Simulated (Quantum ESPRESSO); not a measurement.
## CdH2 (invented, CdI2 type): band edges, effective masses and transport

Wanted: the gap, valleys, effective masses and constant-relaxation-time transport of CdH2 (invented, CdI2 type).

Method: DFT PBE, scalar-relativistic, plane waves, SG15 norm-conserving pseudopotentials, in Quantum ESPRESSO 7.5.

### Step 1. The structure

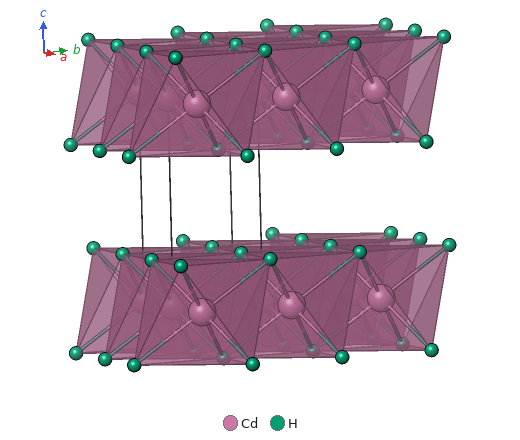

The cell as given, slightly off an axis (cadmium pink, hydrogen teal). 2×2×1 cells are drawn. Some periodic images of atoms are drawn too.

### Step 2. A first look on a coarse mesh

A cheap first run: it tells metal from semiconductor and sets the mesh and the occupations of what follows.

Contents of probe.in:

```
 &control
    calculation='scf',
    prefix='x',
    outdir='./tmp',
    pseudo_dir='./pseudo',
    tprnfor=.true.,
    tstress=.true.,
    verbosity='high',
 /
 &system
    ibrav=0,
    nat=3,
    ntyp=2,
    ecutwfc=60.0,
    occupations='smearing',
    smearing='gaussian',
    degauss=0.01,
 /
 &electrons
    conv_thr=1.0d-07,
    mixing_beta=0.7,
    electron_maxstep=100,
 /
ATOMIC_SPECIES
 Cd    112.4140  Cd.upf
 H       1.0080  H.upf
CELL_PARAMETERS angstrom
     3.323400575    0.000000000    0.000000000
    -1.661700287    2.878149325    0.000000000
     0.000000000    0.000000000    5.613550000
ATOMIC_POSITIONS crystal
 Cd     0.000000000   0.000000000   0.000000000
 H      0.333333333   0.666666667   0.241696000
 H      0.666666667   0.333333333   0.758304000
K_POINTS automatic
 6 6 4 0 0 0
```

Started as:

```
$ OMP_NUM_THREADS=1 mpirun -n 4 pw.x -nk 4 -in probe.in > probe.out
```

Output:

```text
Program PWSCF v.7.5

     This program is part of the open-source Quantum ESPRESSO suite
     for quantum simulation of materials; please cite
         "P. Giannozzi et al., J. Phys.:Condens. Matter 21 395502 (2009);
         "P. Giannozzi et al., J. Phys.:Condens. Matter 29 465901 (2017);
         "P. Giannozzi et al., J. Chem. Phys. 152 154105 (2020);
     in publications or presentations arising from this work. More details at

     Message from routine setup:
     using ibrav=0 with symmetry is DISCOURAGED, use correct ibrav instead

     G-vector sticks info
     --------------------
     sticks:   dense  smooth     PW     G-vecs:    dense   smooth      PW
     Sum         649     649    199                22877    22877    3779

     Using Slab Decomposition

     bravais-lattice index     =            0
     lattice parameter (alat)  =       6.2803  a.u.
     unit-cell volume          =     362.3516 (a.u.)^3
     number of atoms/cell      =            3
     number of atomic types    =            2
     number of electrons       =        22.00
     number of Kohn-Sham states=           15
     kinetic-energy cutoff     =      60.0000  Ry
     charge density cutoff     =     240.0000  Ry
     scf convergence threshold =      1.0E-07
     mixing beta               =       0.7000
     number of iterations used =            8  plain     mixing
     Exchange-correlation= PBE
                           (   1   4   3   4   0   0   0)

     celldm(1)=   6.280317  celldm(2)=   0.000000  celldm(3)=   0.000000
     celldm(4)=   0.000000  celldm(5)=   0.000000  celldm(6)=   0.000000

     crystal axes: (cart. coord. in units of alat)
               a(1) = (   1.000000   0.000000   0.000000 )
               a(2) = (  -0.500000   0.866025   0.000000 )
               a(3) = (   0.000000   0.000000   1.689098 )

     reciprocal axes: (cart. coord. in units 2 pi/alat)
               b(1) = (  1.000000  0.577350 -0.000000 )
               b(2) = (  0.000000  1.154701  0.000000 )
               b(3) = (  0.000000 -0.000000  0.592032 )

     PseudoPot. # 1 for Cd read from file:
     ./pseudo/Cd.upf
     Pseudo is Norm-conserving, Zval = 20.0
     Using radial grid of  602 points,  6 beta functions with:
                l(1) =   0
                l(2) =   0
                l(3) =   1
                l(4) =   1
                l(5) =   2
                l(6) =   2

     PseudoPot. # 2 for H  read from file:
     ./pseudo/H.upf
     Pseudo is Norm-conserving, Zval =  1.0
     Using radial grid of  602 points,  2 beta functions with:
                l(1) =   0
                l(2) =   0

     atomic species   valence    mass     pseudopotential
     Cd               20.00   112.41400     Cd( 1.00)
     H                 1.00     1.00800     H ( 1.00)

     12 Sym. Ops., with inversion, found

                                    s                        frac. trans.

      isym =  1     identity

 cryst.   s( 1) = (     1          0          0      )
                  (     0          1          0      )
                  (     0          0          1      )

 cart.    s( 1) = (  1.0000000  0.0000000  0.0000000 )
                  (  0.0000000  1.0000000  0.0000000 )
                  (  0.0000000  0.0000000  1.0000000 )

      isym =  2     180 deg rotation - cart. axis [1,0,0]

 cryst.   s( 2) = (     1          0          0      )
                  (    -1         -1          0      )
                  (     0          0         -1      )

 cart.    s( 2) = (  1.0000000 -0.0000000  0.0000000 )
                  (  0.0000000 -1.0000000  0.0000000 )
                  (  0.0000000  0.0000000 -1.0000000 )

      isym =  3     120 deg rotation - cryst. axis [0,0,1]

 cryst.   s( 3) = (     0          1          0      )
                  (    -1         -1          0      )
                  (     0          0          1      )

 cart.    s( 3) = ( -0.5000000 -0.8660254  0.0000000 )
                  (  0.8660254 -0.5000000  0.0000000 )
                  (  0.0000000  0.0000000  1.0000000 )

      isym =  4     120 deg rotation - cryst. axis [0,0,-1]

 cryst.   s( 4) = (    -1         -1          0      )
                  (     1          0          0      )
                  (     0          0          1      )

 cart.    s( 4) = ( -0.5000000  0.8660254  0.0000000 )
                  ( -0.8660254 -0.5000000  0.0000000 )
                  (  0.0000000  0.0000000  1.0000000 )

      isym =  5     180 deg rotation - cryst. axis [0,1,0]

 cryst.   s( 5) = (    -1         -1          0      )
[...]
cart.    s( 5) = ( -0.5000000 -0.8660254  0.0000000 )
[...]
isym =  6     180 deg rotation - cryst. axis [1,1,0]

 cryst.   s( 6) = (     0          1          0      )
[...]
cart.    s( 6) = ( -0.5000000  0.8660254  0.0000000 )
[...]
isym =  7     inversion

 cryst.   s( 7) = (    -1          0          0      )
[...]
cart.    s( 7) = ( -1.0000000 -0.0000000  0.0000000 )
[...]
isym =  8     inv. 180 deg rotation - cart. axis [1,0,0]

 cryst.   s( 8) = (    -1          0          0      )
[...]
cart.    s( 8) = ( -1.0000000  0.0000000  0.0000000 )
[...]
isym =  9     inv. 120 deg rotation - cryst. axis [0,0,1]

 cryst.   s( 9) = (     0         -1          0      )
[...]
cart.    s( 9) = (  0.5000000  0.8660254  0.0000000 )
[...]
isym = 10     inv. 120 deg rotation - cryst. axis [0,0,-1]

 cryst.   s(10) = (     1          1          0      )
[...]
cart.    s(10) = (  0.5000000 -0.8660254  0.0000000 )
[...]
isym = 11     inv. 180 deg rotation - cryst. axis [0,1,0]

 cryst.   s(11) = (     1          1          0      )
                  (     0         -1          0      )
                  (     0          0          1      )

 cart.    s(11) = (  0.5000000  0.8660254  0.0000000 )
                  (  0.8660254 -0.5000000  0.0000000 )
                  (  0.0000000  0.0000000  1.0000000 )

      isym = 12     inv. 180 deg rotation - cryst. axis [1,1,0]

 cryst.   s(12) = (     0         -1          0      )
                  (    -1          0          0      )
                  (     0          0          1      )

 cart.    s(12) = (  0.5000000 -0.8660254  0.0000000 )
                  ( -0.8660254 -0.5000000  0.0000000 )
                  (  0.0000000  0.0000000  1.0000000 )

   Cartesian axes

[...]
k = 0.0000-0.5774-0.2960 (  2856 PWs)   bands (ev):

[...]
occupation numbers
[...]
k = 0.1667 0.2887 0.0000 (  2840 PWs)   bands (ev):

[...]
occupation numbers
[...]
k = 0.1667 0.2887 0.1480 (  2835 PWs)   bands (ev):

[...]
occupation numbers
[...]
k = 0.1667 0.2887-0.2960 (  2844 PWs)   bands (ev):

[...]
occupation numbers
[...]
k = 0.1667 0.4811 0.0000 (  2849 PWs)   bands (ev):

[...]
occupation numbers
[...]
k = 0.1667 0.4811 0.1480 (  2848 PWs)   bands (ev):

[...]
occupation numbers
[...]
k = 0.1667 0.4811-0.2960 (  2846 PWs)   bands (ev):

[...]
occupation numbers
[...]
k = 0.3333 0.5774 0.0000 (  2850 PWs)   bands (ev):

[...]
occupation numbers
[...]
k = 0.3333 0.5774 0.1480 (  2850 PWs)   bands (ev):

[...]
occupation numbers
[...]
k = 0.3333 0.5774-0.2960 (  2832 PWs)   bands (ev):

   -98.3248 -59.3520 -59.3520 -59.3280  -4.2640  -4.2640  -4.1025  -4.1025
    -3.9094   2.6970   2.6970   4.9514   8.2624   8.2624   8.9933

     occupation numbers
     1.0000   1.0000   1.0000   1.0000   1.0000   1.0000   1.0000   1.0000
     1.0000   1.0000   1.0000   0.0000   0.0000   0.0000   0.0000

          k = 0.0000 0.1925-0.1480 (  2840 PWs)   bands (ev):

   -98.3253 -59.3466 -59.3445 -59.3290  -4.3759  -4.2234  -4.1165  -4.0226
    -3.9001  -2.0224   1.4801   7.7179  10.8934  12.4769  14.5227

     occupation numbers
     1.0000   1.0000   1.0000   1.0000   1.0000   1.0000   1.0000   1.0000
     1.0000   1.0000   1.0000   0.0000   0.0000   0.0000   0.0000

          k = 0.0000 0.3849-0.1480 (  2846 PWs)   bands (ev):

   -98.3250 -59.3524 -59.3460 -59.3284  -4.5568  -4.2472  -3.9786  -3.9396
    -3.8586  -0.5926   2.6685   7.0080   8.0083  11.2941  12.8604

     occupation numbers
     1.0000   1.0000   1.0000   1.0000   1.0000   1.0000   1.0000   1.0000
     1.0000   1.0000   1.0000   0.0000   0.0000   0.0000   0.0000

          k =-0.1667 0.4811-0.1480 (  2848 PWs)   bands (ev):

   -98.3248 -59.3539 -59.3483 -59.3281  -4.4978  -4.2628  -4.0408  -3.9737
    -3.8308   0.8574   3.0643   5.8983   7.6336   9.9851  11.0155

     occupation numbers
     1.0000   1.0000   1.0000   1.0000   1.0000   1.0000   1.0000   1.0000
     1.0000   1.0000   1.0000   0.0000   0.0000   0.0000   0.0000

     the Fermi energy is     3.8045 ev

!    total energy              =    -313.07544506 Ry
     estimated scf accuracy    <          6.1E-09 Ry
     smearing contrib. (-TS)   =      -0.00000000 Ry
     internal energy E=F+TS    =    -313.07544506 Ry

     The total energy is F=E-TS. E is the sum of the following terms:
     one-electron contribution =    -275.41116141 Ry
     hartree contribution      =     134.89208012 Ry
     xc contribution           =     -28.89825258 Ry
     ewald contribution        =    -143.65811120 Ry

     convergence has been achieved in   7 iterations

     Forces acting on atoms (cartesian axes, Ry/au):

     atom    1 type  1   force =     0.00000000   -0.00000000    0.00000000
     atom    2 type  2   force =    -0.00000000   -0.00000000   -0.04103683
     atom    3 type  2   force =     0.00000000    0.00000000    0.04103683
     The non-local contrib.  to forces
     atom    1 type  1   force =     0.00000000    0.00000000    0.00000000
     atom    2 type  2   force =     0.00000000    0.00000000   -0.01059630
     atom    3 type  2   force =     0.00000000   -0.00000000    0.01059630
     The ionic contribution  to forces
     atom    1 type  1   force =     0.00000000   -0.00000000   -0.00000000
     atom    2 type  2   force =     0.00000000   -0.00000000    2.86388707
     atom    3 type  2   force =    -0.00000000    0.00000000   -2.86388707
     The local contribution  to forces
     atom    1 type  1   force =    -0.00000000   -0.00000000    0.00000000
     atom    2 type  2   force =     0.00000000   -0.00000000   -2.89432962
     atom    3 type  2   force =    -0.00000000    0.00000000    2.89432962
     The core correction contribution to forces
     atom    1 type  1   force =     0.00000000    0.00000000    0.00000000
     atom    2 type  2   force =     0.00000000    0.00000000    0.00000000
     atom    3 type  2   force =     0.00000000    0.00000000    0.00000000
     The Hubbard contrib.    to forces
     atom    1 type  1   force =     0.00000000    0.00000000    0.00000000
     atom    2 type  2   force =     0.00000000    0.00000000    0.00000000
     atom    3 type  2   force =     0.00000000    0.00000000    0.00000000
     The SCF correction term to forces
     atom    1 type  1   force =    -0.00000000    0.00000000   -0.00000000
     atom    2 type  2   force =     0.00000000   -0.00000000    0.00000202
     atom    3 type  2   force =    -0.00000000    0.00000000   -0.00000202

     Total force =     0.058035     Total SCF correction =     0.000003

     Computing stress (Cartesian axis) and pressure

          total   stress  (Ry/bohr**3)                   (kbar)     P=      -78.93
  -0.00050721   0.00000000   0.00000000          -74.61        0.00        0.00
   0.00000000  -0.00050721   0.00000000            0.00      -74.61        0.00
   0.00000000   0.00000000  -0.00059534            0.00        0.00      -87.58

     kinetic stress (kbar)  26098.32     -0.00      0.00
                               -0.00  26098.32      0.00
                                0.00      0.00  26179.19

     local   stress (kbar) -47443.66     -0.00     -0.00
                               -0.00 -47443.66      0.00
                               -0.00      0.00  46186.74

     nonloc. stress (kbar)  -5077.19      0.00     -0.00
                                0.00  -5077.19      0.00
                               -0.00      0.00  -5079.24

     hartree stress (kbar)  32274.47      0.00      0.00
                                0.00  32274.47     -0.00
                                0.00     -0.00  -9786.36

     exc-cor stress (kbar)  -3703.52      0.00     -0.00
                                0.00  -3703.52      0.00
                               -0.00      0.00  -3712.61

     corecor stress (kbar)      0.00      0.00      0.00
                                0.00      0.00      0.00
                                0.00      0.00      0.00

     ewald   stress (kbar)  -2223.03     -0.00      0.00
                               -0.00  -2223.03     -0.00
                                0.00     -0.00 -53875.30

     hubbard stress (kbar)      0.00      0.00      0.00
                                0.00      0.00      0.00
                                0.00      0.00      0.00

     DFT-D   stress (kbar)      0.00      0.00      0.00
[...]
XDM     stress (kbar)      0.00      0.00      0.00
[...]
dft-nl  stress (kbar)      0.00      0.00      0.00
                                0.00      0.00      0.00
                                0.00      0.00      0.00

     TS-vdW  stress (kbar)      0.00      0.00      0.00
                                0.00      0.00      0.00
                                0.00      0.00      0.00

     MDB     stress (kbar)      0.00      0.00      0.00
                                0.00      0.00      0.00
                                0.00      0.00      0.00

     3D-RISM stress (kbar)      0.00      0.00      0.00
                                0.00      0.00      0.00
                                0.00      0.00      0.00

     Writing all to output data dir ./tmp/x.save/ :
     XML data file, charge density, pseudopotentials, collected wavefunctions

   JOB DONE.
```

Wall time 4 s (4 MPI ranks of Arm Neoverse V1, shared host); peak memory 0.08 GiB; 16 s of CPU time.

A gap read on the k-mesh alone can miss the band edges.

This step gave:

```yaml
free_energy: -4259.6084 eV
energy_per_atom: -1419.8695 eV
volume_per_atom: 17.90 Å³
pressure: -7.893 GPa
gap_on_the_ground_state_mesh: 1.657 eV
```

Force by atom:

```
atom  x (eV/Å)  y (eV/Å)  z (eV/Å)  size
 Cd1      0.00      0.00      0.00  0.00
  H2      0.00      0.00     -1.06  1.06
  H3      0.00      0.00      1.06  1.06
```

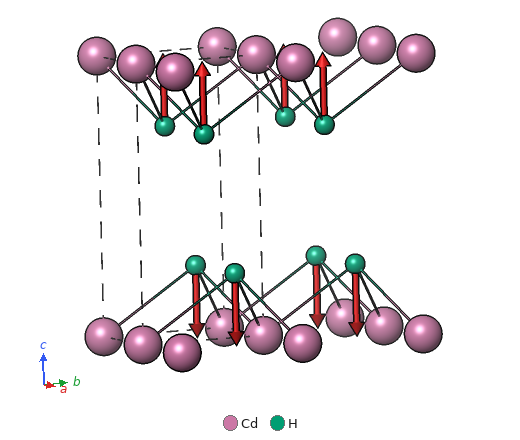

Force as arrows, the longest 1.06 eV/Å. Bonds to atoms that aren't drawn are left out. 2×2×1 cells are drawn. Some periodic images of atoms are drawn too.

The cell starts stretched (-7.9 GPa), and the mesh shows a gap of 1.66 eV.

(Part 1 of 7 ends here.)

[Launcher and loader lines and one remark on files are left out of these logs.]

[Logs are printed without paths, hosts, clocks, repeated set-up lines and the standing remarks that a program may print on its own settings, such as how far it seeks lower states.]

[Hosts, paths, dates, database ids (printed as entryN), source tags and the programs' standing remarks are cut or masked in the printed files.]
